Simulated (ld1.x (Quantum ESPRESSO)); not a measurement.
## Run report: Lu, pseudopotential generation

- system: lutetium (Lu, Z = 71), core [Kr] 4d10, reference valence 4f13 5s2 5p6 5d2 6s2 6p0, valence charge 25.
- method: PAW potential, PBE, scalar-relativistic, made with ld1.x (Quantum ESPRESSO) 7.5

## Input file
```
 &input
   title='Lu', zed=71., rel=1, dft='PBE', iswitch=3,
   config='[Xe] 4f13 5d2 6s2 6p0',
   nld=4, rlderiv=2.35, eminld=-7.0, emaxld=5.0, deld=0.02
 /
 &inputp
   pseudotype=3, lpaw=.true., tm=.true., lloc=-1, rcloc=2.10,
   nlcc=.true., rcore=1.10,
   which_augfun='BESSEL', rmatch_augfun=0.85,
   file_pseudopw='Lu.UPF', file_wfcaegen='ae.wfc', file_wfcncgen='nc.wfc', file_beta='beta', file_chi='chi', file_wfcusgen='us.wfc'
 /
8
5S  1  0   2.00   0.00  1.65  1.80  0.0
6S  2  0   2.00   0.00  1.65  1.80  0.0
5P  2  1   6.00   0.00  1.80  2.05  0.0
6P  3  1   0.00   0.00  1.80  2.05  0.0
5D  3  2   2.00   0.00  1.65  2.15  0.0
5D  3  2   0.00   0.75  1.65  2.15  0.0
4F  4  3  13.00   0.00  1.00  1.25  0.0
4F  4  3   0.00  -0.33  1.00  1.25  0.0
 &test
   configts(1)='4f13 5s2 5p6 5d2 6s2 6p0'
 /
```

## Input of the test run
```
 &input
   title='Lu', zed=71., rel=1, dft='PBE', iswitch=2,
   config='[Xe] 4f13 5d2 6s2 6p0'
 /
 &test
   file_pseudo='Lu.UPF', nconf=8,
   configts(1)='4f13 5s2 5p6 5d2 6s2 6p0',
   configts(2)='4f14 5s2 5p6 5d1 6s2 6p0',
   configts(3)='4f14 5s2 5p6 5d1 6s1 6p0',
   configts(4)='4f14 5s2 5p6 5d1 6s0 6p0',
   configts(5)='4f14 5s2 5p6 5d2 6s0 6p0',
   configts(6)='4f14 5s2 5p6 5d1.5 6s1.5 6p0',
   configts(7)='4f13 5s2 5p6 5d0 6s0 6p0',
   configts(8)='4f14 5s2 5p6 5d1 6s1 6p1'
 /
```

Launched with:
```bash
ld1.x < Lu.in > Lu.out
```

## Output
```
     Program LD1 v.7.5
     --------------------------- All-electron run ----------------------------

     Lu
     scalar relativistic calculation

     atomic number is 71.00
     dft =PBE   lsd =0 sic =0 latt =0  beta=0.20 tr2=1.0E-14
     Exchange-correlation= PBE
                           (   1   4   3   4   0   0   0)
     mesh =1271 r(mesh) = 100.71756 a.u. xmin = -7.00 dx = 0.01250
     1 Ry =  13.60569312 eV, c = 137.03599908

     n l     nl                  e(Ry)          e(Ha)          e(eV)
     1 0     1S 1( 2.00)     -4649.0888     -2324.5444    -63254.0758
     2 0     2S 1( 2.00)      -791.8798      -395.9399    -10774.0732
     2 1     2P 1( 6.00)      -696.6439      -348.3219     -9478.3231
     3 0     3S 1( 2.00)      -179.9870       -89.9935     -2448.8476
     3 1     3P 1( 6.00)      -151.4138       -75.7069     -2060.0900
     4 0     4S 1( 2.00)       -36.3299       -18.1649      -494.2932
     4 1     4P 1( 6.00)       -26.9427       -13.4714      -366.5747
     3 2     3D 1(10.00)      -117.1312       -58.5656     -1593.6518
     5 0     5S 1( 2.00)        -4.7902        -2.3951       -65.1735
     5 1     5P 1( 6.00)        -2.5625        -1.2812       -34.8641
     4 2     4D 1(10.00)       -14.7023        -7.3511      -200.0347
     4 3     4F 1(13.00)        -1.2334        -0.6167       -16.7817
     5 2     5D 1( 2.00)        -0.2059        -0.1030        -2.8021
     6 0     6S 1( 2.00)        -0.3681        -0.1841        -5.0085
     6 1     6P 1( 0.00)        -0.1022        -0.0511        -1.3903

     final scf error:  6.9E-15 reached in  33 iterations

     Etot =  -29125.894740 Ry,  -14562.947370 Ha, -396277.985769 eV

     Ekin =   31830.601446 Ry,   15915.300723 Ha,  433077.395191 eV
     Encl =  -71742.597422 Ry,  -35871.298711 Ha, -976107.764369 eV
     Eh   =   11385.474753 Ry,    5692.737376 Ha,  154907.275547 eV
     Exc  =    -599.373517 Ry,    -299.686759 Ha,   -8154.892138 eV

     normalization and overlap integrals

     s(1S/1S) =  1.000000  <r> =   0.0193  <r2> =    0.0005  r(max) =   0.0121
     s(2S/2S) =  1.000000  <r> =   0.0818  <r2> =    0.0079  r(max) =   0.0689
     s(2P/2P) =  1.000000  <r> =   0.0729  <r2> =    0.0065  r(max) =   0.0564
     s(3S/3S) =  1.000000  <r> =   0.2126  <r2> =    0.0517  r(max) =   0.1969
     s(3P/3P) =  1.000000  <r> =   0.2123  <r2> =    0.0523  r(max) =   0.1920
     s(4S/4S) =  1.000000  <r> =   0.4774  <r2> =    0.2573  r(max) =   0.4437
     s(4P/4P) =  1.000000  <r> =   0.5070  <r2> =    0.2924  r(max) =   0.4664
     s(3D/3D) =  1.000000  <r> =   0.1925  <r2> =    0.0434  r(max) =   0.1572
     s(5S/5S) =  1.000000  <r> =   1.1544  <r2> =    1.4997  r(max) =   1.0380
     s(5P/5P) =  1.000000  <r> =   1.3620  <r2> =    2.1106  r(max) =   1.1762
     s(4D/4D) =  1.000000  <r> =   0.5455  <r2> =    0.3453  r(max) =   0.4782
     s(4F/4F) =  1.000000  <r> =   0.6911  <r2> =    0.6185  r(max) =   0.4664
     s(5D/5D) =  1.000000  <r> =   2.5102  <r2> =    7.8961  r(max) =   1.7114
     s(6S/6S) =  1.000000  <r> =   3.4952  <r2> =   13.9407  r(max) =   2.9295
     s(6P/6P) =  1.000000  <r> =   5.1638  <r2> =   31.1181  r(max) =   4.1055

     ------------------------ End of All-electron run ------------------------

     --------------------- Generating PAW atomic setup --------------------

      Generating local potential from pseudized AE potential:
      Matching radius rcloc =   2.1000

      Local pseudo, rcloc= 2.090 Estimated cut-off energy=     5.73 Ry

      Computing core charge for nlcc:

       r > 1.10 : true rho core
       r < 1.10 : rho core = a sin(br)/r    a=   3.68  b=   2.55

      Integrated core pseudo-charge :   1.86
      Wfc-us  5S rcutus= 1.799  Estimated cut-off energy=    16.91 Ry
      Wfc-us  6S rcutus= 1.799  Estimated cut-off energy=    33.78 Ry
      Wfc-us  5P rcutus= 2.039  Estimated cut-off energy=    20.34 Ry
      Wfc-us  6P rcutus= 2.039  Estimated cut-off energy=    36.91 Ry
      Wfc-us  5D rcutus= 2.143  Estimated cut-off energy=    24.60 Ry
      Wfc-us  5D rcutus= 2.143  Estimated cut-off energy=    28.25 Ry
      Wfc-us  4F rcutus= 1.237  Estimated cut-off energy=   104.98 Ry
      Wfc-us  4F rcutus= 1.237  Estimated cut-off energy=   134.21 Ry

     Required augmentation: BESSEL   radius:    0.850000
     Suggested rho cutoff for augmentation: 208.76 Ry

     Estimated PAW energy =-1078.417978 Ryd

     The PAW screened D coefficients
     4.25512     1.99404     0.00000     0.00000     0.00000     0.00000
     0.00000     0.00000
     1.99404     0.73478     0.00000     0.00000     0.00000     0.00000
     0.00000     0.00000
     0.00000     0.00000    -0.36237     0.19334     0.00000     0.00000
     0.00000     0.00000
     0.00000     0.00000     0.19334     0.01223     0.00000     0.00000
     0.00000     0.00000
     0.00000     0.00000     0.00000     0.00000    -0.11555    -0.09056
     0.00000     0.00000
     0.00000     0.00000     0.00000     0.00000    -0.09056    -0.06355
     0.00000     0.00000
     0.00000     0.00000     0.00000     0.00000     0.00000     0.00000
    -5.22421    -2.59562
     0.00000     0.00000     0.00000     0.00000     0.00000     0.00000
    -2.59562    -1.34908

     The PAW descreened D coefficients (US)
    -7.08442    -3.11757     0.00000     0.00000     0.00000     0.00000
     0.00000     0.00000
    -3.11757    -1.49054     0.00000     0.00000     0.00000     0.00000
     0.00000     0.00000
     0.00000     0.00000     0.00691    -2.00793     0.00000     0.00000
     0.00000     0.00000
     0.00000     0.00000    -2.00793    -1.20132     0.00000     0.00000
     0.00000     0.00000
     0.00000     0.00000     0.00000     0.00000     0.11980     0.25771
     0.00000     0.00000
     0.00000     0.00000     0.00000     0.00000     0.25771     0.34834
     0.00000     0.00000
     0.00000     0.00000     0.00000     0.00000     0.00000     0.00000
     4.28129     2.52636
     0.00000     0.00000     0.00000     0.00000     0.00000     0.00000
     2.52636     1.42527

     ------------------- End of pseudopotential generation -------------------

     --------------------------- All-electron run ----------------------------

     Lu
     scalar relativistic calculation

     atomic number is 71.00
     dft = SLA  PW   PBX  PBC   lsd =0 sic =0 latt =0  beta=0.20 tr2=1.0E-14
     Exchange-correlation=  SLA  PW   PBX  PBC
                           (   1   4   3   4   0   0   0)
     mesh =1271 r(mesh) = 100.71756 a.u. xmin = -7.00 dx = 0.01250
     1 Ry =  13.60569312 eV, c = 137.03599908

     n l     nl                  e(Ry)          e(Ha)          e(eV)
     1 0     1S 1( 2.00)     -4649.0888     -2324.5444    -63254.0758
     2 0     2S 1( 2.00)      -791.8798      -395.9399    -10774.0732
     2 1     2P 1( 6.00)      -696.6439      -348.3219     -9478.3231
     3 0     3S 1( 2.00)      -179.9870       -89.9935     -2448.8476
     3 1     3P 1( 6.00)      -151.4138       -75.7069     -2060.0900
     4 0     4S 1( 2.00)       -36.3299       -18.1649      -494.2932
     4 1     4P 1( 6.00)       -26.9427       -13.4714      -366.5747
     3 2     3D 1(10.00)      -117.1312       -58.5656     -1593.6518
     5 0     5S 1( 2.00)        -4.7902        -2.3951       -65.1735
     5 1     5P 1( 6.00)        -2.5625        -1.2812       -34.8641
     4 2     4D 1(10.00)       -14.7023        -7.3511      -200.0347
     4 3     4F 1(13.00)        -1.2334        -0.6167       -16.7817
     5 2     5D 1( 2.00)        -0.2059        -0.1030        -2.8021
     6 0     6S 1( 2.00)        -0.3681        -0.1841        -5.0085
     6 1     6P 1( 0.00)        -0.1022        -0.0511        -1.3903

     final scf error:  6.9E-15 reached in  33 iterations

     Etot =  -29125.894740 Ry,  -14562.947370 Ha, -396277.985769 eV

     Ekin =   31830.601446 Ry,   15915.300723 Ha,  433077.395191 eV
     Encl =  -71742.597422 Ry,  -35871.298711 Ha, -976107.764369 eV
     Eh   =   11385.474753 Ry,    5692.737376 Ha,  154907.275547 eV
     Exc  =    -599.373517 Ry,    -299.686759 Ha,   -8154.892138 eV

     normalization and overlap integrals

     s(1S/1S) =  1.000000  <r> =   0.0193  <r2> =    0.0005  r(max) =   0.0121
     s(2S/2S) =  1.000000  <r> =   0.0818  <r2> =    0.0079  r(max) =   0.0689
     s(2P/2P) =  1.000000  <r> =   0.0729  <r2> =    0.0065  r(max) =   0.0564
     s(3S/3S) =  1.000000  <r> =   0.2126  <r2> =    0.0517  r(max) =   0.1969
     s(3P/3P) =  1.000000  <r> =   0.2123  <r2> =    0.0523  r(max) =   0.1920
     s(4S/4S) =  1.000000  <r> =   0.4774  <r2> =    0.2573  r(max) =   0.4437
     s(4P/4P) =  1.000000  <r> =   0.5070  <r2> =    0.2924  r(max) =   0.4664
     s(3D/3D) =  1.000000  <r> =   0.1925  <r2> =    0.0434  r(max) =   0.1572
     s(5S/5S) =  1.000000  <r> =   1.1544  <r2> =    1.4997  r(max) =   1.0380
     s(5P/5P) =  1.000000  <r> =   1.3620  <r2> =    2.1106  r(max) =   1.1762
     s(4D/4D) =  1.000000  <r> =   0.5455  <r2> =    0.3453  r(max) =   0.4782
     s(4F/4F) =  1.000000  <r> =   0.6911  <r2> =    0.6185  r(max) =   0.4664
     s(5D/5D) =  1.000000  <r> =   2.5102  <r2> =    7.8961  r(max) =   1.7114
     s(6S/6S) =  1.000000  <r> =   3.4952  <r2> =   13.9407  r(max) =   2.9295
     s(6P/6P) =  1.000000  <r> =   5.1638  <r2> =   31.1181  r(max) =   4.1055

     ------------------------ End of All-electron run ------------------------

     Computing logarithmic derivative in   2.35394
     Computing logarithmic derivative in   2.35394
     Computing the partial wave expansion
     R is outside the sphere for l=    0 j= 0.00
     R is outside the sphere for l=    0 j= 0.00
     R is outside the sphere for l=    1 j= 0.00
     R is outside the sphere for l=    1 j= 0.00
     R is outside the sphere for l=    2 j= 0.00
     R is outside the sphere for l=    2 j= 0.00
     R is outside the sphere for l=    3 j= 0.00
     R is outside the sphere for l=    3 j= 0.00

     ---------------------- Testing the pseudopotential ----------------------

     Lu
     scalar relativistic calculation

     atomic number is 71.00   valence charge is 25.00
     dft = SLA  PW   PBX  PBC   lsd =0 sic =0 latt =0  beta=0.20 tr2=1.0E-14
     mesh =1271 r(mesh) = 100.71756 xmin = -7.00 dx = 0.01250

     n l     nl             e AE (Ry)        e PS (Ry)    De AE-PS (Ry)
     4 3     4F   1(13.00)       -1.23343       -1.23321       -0.00022
     1 0     5S   1( 2.00)       -4.79016       -4.79018        0.00002
     2 1     5P   1( 6.00)       -2.56246       -2.56240       -0.00006
     3 2     5D   1( 2.00)       -0.20595       -0.20593       -0.00002
     2 0     6S   1( 2.00)       -0.36812       -0.36812        0.00000
     3 1     6P   1( 0.00)       -0.10219       -0.10220        0.00001

     eps = 2.6E-15  iter = 13

     Etot =  -29125.894740 Ry,  -14562.947370 Ha, -396277.985769 eV
     Etotps = -1078.417974 Ry,    -539.208987 Ha,  -14672.624018 eV

     Ekin =     976.496072 Ry,     488.248036 Ha,   13285.905890 eV
     Encl =   -1974.361732 Ry,    -987.180866 Ha,  -26862.559837 eV
     Ehrt =     518.821323 Ry,     259.410661 Ha,    7058.923702 eV
     Ecxc =    -599.373637 Ry,    -299.686819 Ha,   -8154.893772 eV
     (Ecc =      -2.192039 Ry,      -1.096020 Ha,     -29.824214 eV)

     ---------------------- End of pseudopotential test ----------------------
```

## Output of the test run (extracts)
```
     ---------------------- Testing the pseudopotential ----------------------

     Lu
     scalar relativistic calculation

     atomic number is 71.00   valence charge is 25.00
     dft =SLA  PW   PBX  PBC   lsd =0 sic =0 latt =0  beta=0.20 tr2=1.0E-14
     mesh =1271 r(mesh) = 100.71756 xmin = -7.00 dx = 0.01250

     n l     nl             e AE (Ry)        e PS (Ry)    De AE-PS (Ry)
     4 3     4F   1(13.00)       -1.23343       -1.23321       -0.00022
     1 0     5S   1( 2.00)       -4.79016       -4.79018        0.00002
     2 1     5P   1( 6.00)       -2.56246       -2.56240       -0.00006
     3 2     5D   1( 2.00)       -0.20595       -0.20593       -0.00002
     2 0     6S   1( 2.00)       -0.36812       -0.36812        0.00000
     3 1     6P   1( 0.00)       -0.10219       -0.10220        0.00001

     eps = 2.9E-15  iter = 13

     Etot =  -29125.894740 Ry,  -14562.947370 Ha, -396277.985769 eV
     Etotps = -1078.417974 Ry,    -539.208987 Ha,  -14672.624017 eV

     Ekin =     976.496072 Ry,     488.248036 Ha,   13285.905897 eV
     Encl =   -1974.361732 Ry,    -987.180866 Ha,  -26862.559844 eV
     Ehrt =     518.821323 Ry,     259.410661 Ha,    7058.923703 eV
     Ecxc =    -599.373637 Ry,    -299.686819 Ha,   -8154.893772 eV
     (Ecc =      -2.192039 Ry,      -1.096020 Ha,     -29.824214 eV)

     ---------------------- End of pseudopotential test ----------------------
```

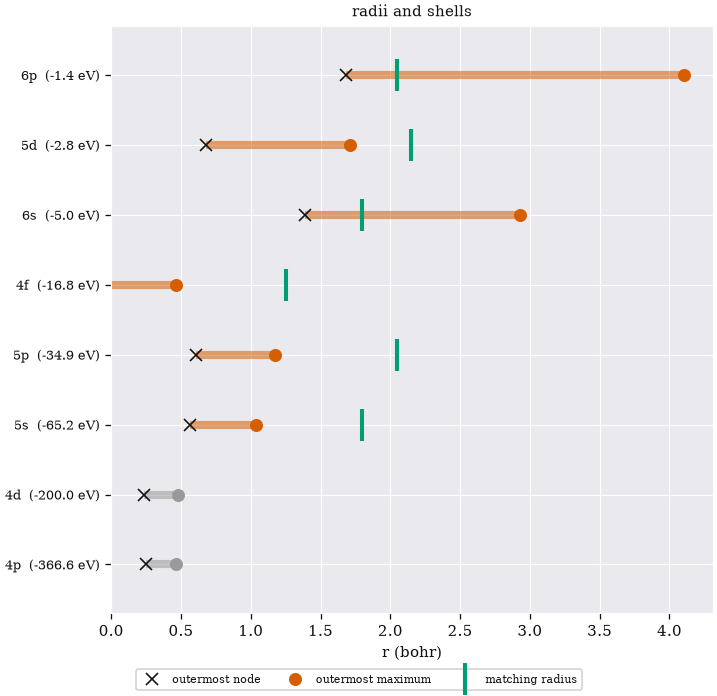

Figure 1. Outer shells of the all-electron reference atom: each bar runs from the outermost node (or the nucleus) to the outermost maximum of u(r); the tick is the radius chosen for the pseudo-wave. Shells without a tick have no pseudo-wave of their own. Levels, nodes and maxima are from ld1.x, scalar-relativistic.

- Radii against the shells: 5s: 1.80 bohr, outside the maximum; 5p: 2.05 bohr, outside the maximum; 4f: 1.25 bohr, outside the maximum; 6s: 1.80 bohr, between node and maximum; 5d: 2.15 bohr, outside the maximum; 6p: 2.05 bohr, between node and maximum. The s and p channels couldn't be tested for ghost states or cutoffs, since the overlap operator isn't positive definite there.

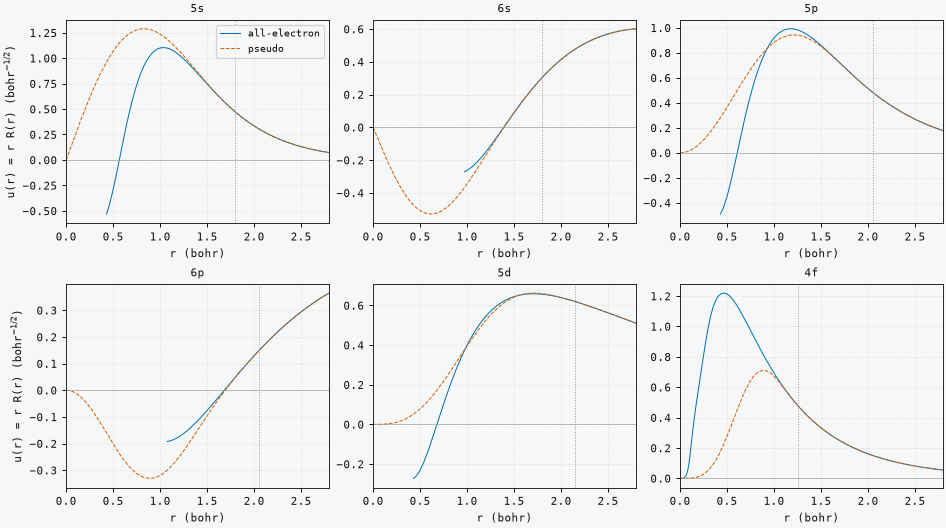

Figure 2. All-electron valence functions (solid) with their pseudo partners (dashed). Dotted lines mark the matching radii. The innermost oscillations of some all-electron curves aren't drawn. Pseudo-waves: 5s has no node; 6s has a node at about 1.4 bohr; 5p has no node; 6p has a node at about 1.7 bohr; 5d has no node; 4f has no node. A node in 6s and 6p is allowed, since a lower shell of the same l is also in the valence.

## Summary

- outcome: generated, but the overlap operator is not positive, so unusable
- configuration tests: test run stopped at test 1 of 7 (negative rho)
- lowest eigenvalue of the overlap operator S in a Bessel basis (separate test): -8.4 (p channel); it is negative, so in a basis up to 400 Ry S is not positive definite
- range over which the phases arctan(r u′/u) at the test radius agree within 0.05 rad (a looser test near the poles than one of phase shifts): s: over the whole range computed; d: up to about 4.4 Ry; f: over the whole range computed; p: not judged
- hardware: 1 CPU thread, shared host
- wall time: 1.7 s

## Remarks

The s and p channels couldn't be tested for ghost states or cutoffs, since the overlap operator isn't positive definite there.
